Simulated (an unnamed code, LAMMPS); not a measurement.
# Amorphous 59Ga2O3-41P2O5 (mol %) (64 atoms) under strain, part 4 of 4

How stiff is amorphous 59Ga2O3-41P2O5 (mol %) (64 atoms), and how do its levels respond to strain?

unnamed code; Kohn-Sham DFT, PBE, PAW (set soft_1), plane waves.

The cell: 13 Ga, 9 P and 42 O. The quench rate of 100 K/ps is orders of magnitude faster than experiment. The network of bonds at the start is that of the classical potential that made the cell. Sampling is at Γ alone.

So far. Step 11 (Compressed by 1 % along x): The relaxation converged after 4 steps, 0.0448 eV below its start, with a largest force component of 0.047 eV/Å. Step 11 (Compressed by 1 % along x): Compressed by 1 % along x: the energy stands 0.0367 eV above that of the reference, at a pressure of 0.909 GPa.

## (12) Sheared by 2 % in xy

A shear of the relaxed cell gives the modulus that volume changes can't reach.

input.yaml

```yaml
crystal:
  lattice:
    - [9.12899, 0.36321, 0.11659]
    - [0.36877, 9.68447, 0.035]
    - [0.11694, 0.03617, 8.84405]
  atoms:
    [... the 64 atom lines of step 4 ...]
kpoints:
  mp_grid: { grid: [1, 1, 1] }
hamiltonian:
  xc: pbe
  pseudopotentials: { kind: paw, paw: { folder: soft_1 } }
scf:
  occupations: { method: fixed }
output:
  forces: true
  eigenvalues: true
  stress: true
relax:
  f_tol: 0.05
  max_steps: 70
```

Started as:

```bash
> dft run input.yaml --threads 4 --pin off --max-ram 8192MiB --backend cpu --events-out ev --progress --plain --runs-dir out
```

Numbers of over 12 decimals in the logs are rounded to 6 here.

Log:

```text
[...]
Crystal: 64 atoms, lattice volume = 780.572 Å³
Basis set: ecut = 420 eV, 15255 PW (Γ), exchange–correlation on 128×144×120 points (8 copies of the dense FFT grid, shifted against one another)
Bands: 297, of which v1, the nominal top of the filled ones, is band 233 counted from 1 (232 counted from 0)
Symmetry: 1 space group operations
[...]
k-points: 1
[...]
SCF iter   1: F=—  HF=-79861.051694 eV  |F-HF|=—  |Δ(HF+E_count)|=         —  Δρ=1.25e-1  dr2=8.96e1  ethr=3.10e-3  ⟨swp⟩=5.0  Hψ=1124  notcnv=0  defer=62
[...]
SCF iter   9: F=—  HF=-79832.144860 eV  |F-HF|=—  |Δ(HF+E_count)|=   2.02e-4  Δρ=9.91e-5  dr2=7.09e-5  ethr=5.68e-8  ⟨swp⟩=3.0  Hψ=481  notcnv=0  defer=62
SCF iter  10: F=-79832.144859 eV  HF=-79832.144857 eV  |F-HF|=2.53e-6  |Δ(HF+E_count)|=   2.95e-6  Δρ=2.63e-5  dr2=6.23e-6  ethr=1.34e-8  ⟨swp⟩=17.0  Hψ=1784  notcnv=0
SCF 1 converged in 10 iterations: F = -79832.144859 eV  dr2 = 6.23e-6
[...]
relax step   1: F+E_penalty+E_count = -79832.14485931 eV  Δ(F+E_penalty+E_count) = +0.000e0 eV  max|allowed force component| = 6.348e-1 eV/Å  Δτ_max = 0.0000 Å  (10 SCF iters, dr2 threshold 6.25e-5 eV, accepted)
[...]
relax step   2: F+E_penalty+E_count = -79832.19082867 eV  Δ(F+E_penalty+E_count) = -4.597e-2 eV  max|allowed force component| = 3.770e-1 eV/Å  Δτ_max = 0.0182 Å  (6 SCF iters, dr2 threshold 2.52e-5 eV, accepted)
[...]
relax step   3: F+E_penalty+E_count = -79832.22067287 eV  Δ(F+E_penalty+E_count) = -2.984e-2 eV  max|allowed force component| = 8.995e-2 eV/Å  Δτ_max = 0.0260 Å  (6 SCF iters, dr2 threshold 8.88e-6 eV, accepted)
relax step   4: F+E_penalty+E_count = -79832.19563598 eV  Δ(F+E_penalty+E_count) = +2.504e-2 eV  max|allowed force component| = 3.435e-1 eV/Å  Δτ_max = 0.2000 Å  (11 SCF iters, rejected (line search))
relax step   5: F+E_penalty+E_count = -79832.23897430 eV  Δ(F+E_penalty+E_count) = -1.830e-2 eV  max|allowed force component| = 1.324e-1 eV/Å  Δτ_max = 0.0990 Å  (10 SCF iters, accepted)
relax step   6: F+E_penalty+E_count = -79832.25450295 eV  Δ(F+E_penalty+E_count) = -1.553e-2 eV  max|allowed force component| = 1.288e-1 eV/Å  Δτ_max = 0.1000 Å  (9 SCF iters, accepted)
relax step   7: F+E_penalty+E_count = -79832.25871153 eV  Δ(F+E_penalty+E_count) = -4.209e-3 eV  max|allowed force component| = 1.168e-1 eV/Å  Δτ_max = 0.0803 Å  (6 SCF iters, dr2 threshold 1.57e-5 eV, accepted)
relax step   8: F+E_penalty+E_count = -79832.26270377 eV  Δ(F+E_penalty+E_count) = -3.992e-3 eV  max|allowed force component| = 1.194e-1 eV/Å  Δτ_max = 0.0127 Å  (5 SCF iters, dr2 threshold 1.12e-5 eV, accepted)
relax step   9: F+E_penalty+E_count = -79832.24847831 eV  Δ(F+E_penalty+E_count) = +1.423e-2 eV  max|allowed force component| = 2.593e-1 eV/Å  Δτ_max = 0.1473 Å  (8 SCF iters, dr2 threshold 1.17e-5 eV, rejected (line search))
relax step  10: F+E_penalty+E_count = -79832.26967865 eV  Δ(F+E_penalty+E_count) = -6.975e-3 eV  max|allowed force component| = 6.024e-2 eV/Å  Δτ_max = 0.0507 Å  (10 SCF iters, accepted)
relax step  11: F+E_penalty+E_count = -79832.27522596 eV  Δ(F+E_penalty+E_count) = -5.547e-3 eV  max|allowed force component| = 9.563e-2 eV/Å  Δτ_max = 0.0953 Å  (10 SCF iters, accepted)
relax step  12: F+E_penalty+E_count = -79832.23357173 eV  Δ(F+E_penalty+E_count) = +4.165e-2 eV  max|allowed force component| = 3.027e-1 eV/Å  Δτ_max = 0.1472 Å  (10 SCF iters, rejected (line search))
relax step  13: F+E_penalty+E_count = -79832.23398394 eV  Δ(F+E_penalty+E_count) = +4.124e-2 eV  max|allowed force component| = 3.591e-1 eV/Å  Δτ_max = 0.0722 Å  (11 SCF iters, rejected (line search))
relax step  14: F+E_penalty+E_count = -79832.28210475 eV  Δ(F+E_penalty+E_count) = -6.879e-3 eV  max|allowed force component| = 4.223e-2 eV/Å  Δτ_max = 0.0361 Å  (9 SCF iters, accepted)
relax step  15: F+E_penalty+E_count = -79832.28609415 eV  Δ(F+E_penalty+E_count) = -3.989e-3 eV  max|allowed force component| = 1.031e-1 eV/Å  Δτ_max = 0.0722 Å  (9 SCF iters, accepted)
relax step  16: F+E_penalty+E_count = -79832.17136909 eV  Δ(F+E_penalty+E_count) = +1.147e-1 eV  max|allowed force component| = 7.444e-1 eV/Å  Δτ_max = 0.1125 Å  (11 SCF iters, rejected (line search))
relax step  17: F+E_penalty+E_count = -79832.27816011 eV  Δ(F+E_penalty+E_count) = +7.934e-3 eV  max|allowed force component| = 2.258e-1 eV/Å  Δτ_max = 0.0563 Å  (10 SCF iters, rejected (line search))
[...]
relax step  18: F+E_penalty+E_count = -79832.28921920 eV  Δ(F+E_penalty+E_count) = -3.125e-3 eV  max|allowed force component| = 2.349e-2 eV/Å  Δτ_max = 0.0281 Å  (9 SCF iters, accepted)
SCF converged after 9 iterations
Free energy (F): -79832.289219 eV
[...]
Internal energy: -79832.289219 eV  (E = F + TS)
E sigma→0 (E₀):  -79832.289219 eV
Fermi energy:    4.649523 eV
[...]
Σ components = -79832.289219   (vs F -79832.289219, Δ=0.00e0)
--- Forces (eV/Å), atoms counted from 1 ---
  atom   1  Ga     0.01358603     0.01095505     0.00623779
  atom   2  Ga    -0.00681057     0.00135355     0.00328983
  atom   3  Ga     0.00046023    -0.00897286     0.00205808
  atom   4  Ga     0.00795002    -0.00150567     0.00535361
[...]
atom  64  O     -0.00025825    -0.00595489     0.00316550
  max |Σ_I F_I| component: 3.32e-5 eV/Å
--- Stress (GPa, compression-positive) ---
        1.488051       0.799907       0.018170
        0.799910       1.855097       0.647251
        0.018170       0.647251       0.997059
  P = ⅓ Tr σ = 1.4467 GPa (14.467 kbar)
--- Band table (eV) ---
[...]
--- Relaxed structure (18 steps of the walk, 12 accepted, 0 SCFs on fresh bases) ---
  F+E_penalty+E_count = -79832.28921920 eV   max|allowed force component| = 2.349e-2 eV/Å
  atoms:
    - { symbol: Ga, position: [0.481349, 0.085322, 0.312762] }
    - { symbol: Ga, position: [0.715394, 0.143980, 0.978130] }
    - { symbol: Ga, position: [0.304457, 0.652175, 0.603937] }
    - { symbol: Ga, position: [0.511698, 0.664939, 0.297281] }
[...]
- { symbol: O, position: [0.687557, 0.745025, 0.244962] }
```

Run time: 88 s. Hardware: 4 threads of Intel Xeon Platinum 8488C (Sapphire Rapids), shared host; peak memory 1.1 GiB.

The relaxation converged after 18 steps, 0.144 eV below its start, with a largest force component of 0.023 eV/Å.

Sheared by 2 % in xy: the energy stands 0.0377 eV below that of the reference, at a pressure of 1.45 GPa.

## (13) Pressure against volume

Atoms are relaxed at each volume, in the scaled cell.

```csv
volume change (%),volume (Å³/atom),energy change (meV/atom),pressure (GPa),largest move on relaxing (Å),bonds,gap (eV)
-10,10.978,23.50,7.80,1.41,100,3.25
-6,11.466,10.81,4.97,0.29,99,3.13
-3,11.832,2.56,2.30,0.12,98,2.99
+0,12.198,0.00,0.00,-,98,2.84
+3,12.564,-0.29,0.12,0.49,93,2.88
+6,12.930,0.78,-1.15,0.63,93,2.77
```

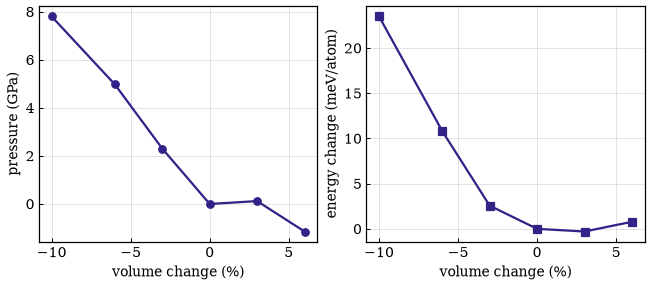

Pressure and energy against volume.

## (14) Uniaxial strain and shear

Stress (GPa, compression positive) less that of the relaxed cell, atoms relaxed:

```csv
strain,xx,yy,zz,xy,energy change (meV/atom)
stretched by 1 % along x,-0.836,-0.081,-0.408,0.393,0.39
compressed by 1 % along x,1.535,0.551,0.650,-0.051,0.57
sheared by 2 % in xy,1.490,1.851,1.008,0.788,-0.59
```

## (15) Findings

The pressure doesn't fall steadily with volume, which points to a change of structure or electronic state along the way, so no single bulk modulus describes it. The count of bonds runs from 93 to 100 over the series, so at some points contacts cross the cutoffs. At -10 % and +6 % some atom moved by over 0.5 Å on relaxing, so those points may sit in another local minimum. The gap goes from 3.25 eV at the smallest volume to 2.77 eV at the largest, -2.9 eV per unit of ln V by a straight line, not monotonically (lowest 2.77, highest 3.25 eV), on the run's k-points. The shear changes the normal stresses by up to 1.85 GPa, more than the shear stress itself (0.79 GPa), so the response isn't simply elastic and the value of C66 is doubtful. Stretch and compression disagree (xx stress changes of -0.84 and 1.53 GPa), so C11 is only a mean of unlike responses. The cell sheared by 2 % in xy ends below the relaxed cell in energy, so the reference wasn't the lowest nearby minimum and the moduli are doubtful. In the Cartesian axes of the cell, finite differences give C11 = 119, C12 = 31.6, C13 = 52.9 and C66 = -39.4 GPa (the shear of 2 % is the engineering strain, εxy = 0.01).

**Limits.** Strains are finite and relaxations stop at the force tolerance of the input, which can leave moduli too stiff; they are those of a static cell at zero temperature. Volumes are changed with the cell's shape held, so in an anisotropic solid the modulus lies over the one under free hydrostatic load. The program notes that the SCF threshold of the relaxations is loose for the stress.

The DFT runs together took 10 min of wall time.

[Logs are printed without paths, hosts, clocks, repeated set-up lines and the standing remarks that a program may print on its own settings, such as how far it seeks lower states.]

[Hosts, paths, dates, database ids (printed as entryN), source tags and the programs' standing remarks are cut or masked in the printed files.]
